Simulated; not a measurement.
The calculation's input:

```
crystal:
  periodic: [false, false, false]
  atoms:
    - {symbol: B, position_ang: [-1.913020, -0.532207, 0.501835]}
    - {symbol: C, position_ang: [-0.888848, -0.900070, -0.585825]}
    - {symbol: B, position_ang: [0.407828, -0.182704, 0.016608]}
    - {symbol: N, position_ang: [0.996197, -0.699149, 1.168720]}
    - {symbol: Si, position_ang: [1.173891, 1.487973, -0.825794]}
    - {symbol: H, position_ang: [-2.491891, 0.517066, 0.479768]}
    - {symbol: H, position_ang: [-2.084052, -1.252042, 1.446530]}
    - {symbol: H, position_ang: [-1.107851, -0.485019, -1.570862]}
    - {symbol: H, position_ang: [-0.686918, -1.973209, -0.652338]}
    - {symbol: H, position_ang: [1.816371, -0.302720, 1.595729]}
    - {symbol: H, position_ang: [0.649369, -1.516618, 1.647206]}
    - {symbol: H, position_ang: [2.333533, 2.036343, -0.060499]}
    - {symbol: H, position_ang: [0.140907, 2.559355, -0.917001]}
    - {symbol: H, position_ang: [1.641684, 1.213602, -2.215278]}
basis:
  gaussian: {orbitals: def2-TZVPP}
hamiltonian: {xc: pbe0, dispersion: d4}
output: {orbitals: {seedname: orbitals}}
```

Run with:

```sh
dft run in.yaml --threads 4 --pin off --events-out ev --progress --plain --max-ram 10444MiB
```

Geometry: PBE0-D4/def2-TZVP.

All numbers below come from RKS PBE0-D4/def2-TZVPP.

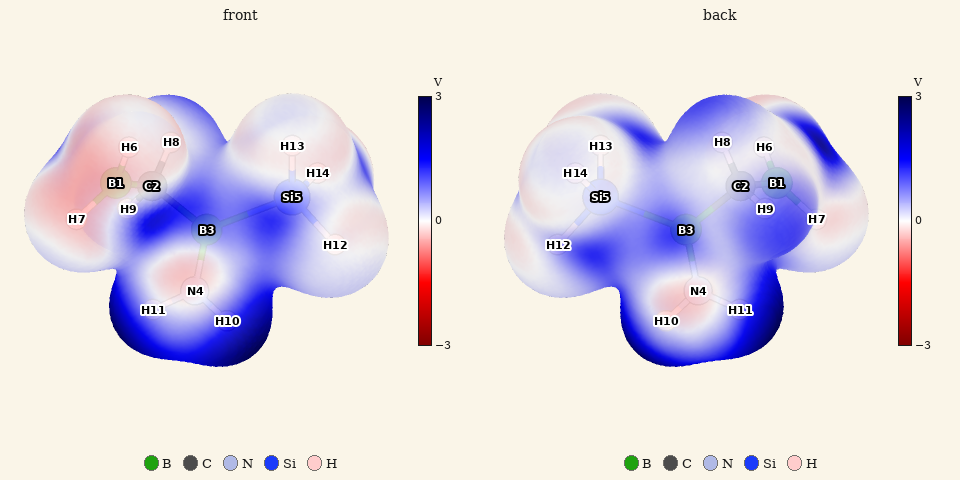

CH$_{9}$B$_{2}$NSi (SMILES BCB(N)[SiH3]). The molecular electrostatic potential painted on the density surface at 0.004 e/bohr³, seen from the front and from behind; red is negative and blue positive.

> Where is the surface potential most negative and most positive?

The most negative region (about −0.5 V, or −12 kcal/mol for a unit charge) lies over H6, the most positive (about +2.9 V, or +67 kcal/mol for a unit charge) over H10 and H11.

Timing: the PBE0-D4/def2-TZVPP single point behind this (14 atoms in its input) took 2.4 s of wall time on 4 threads of Intel Xeon Platinum 8581C. The host was shared, and the program was a development build.
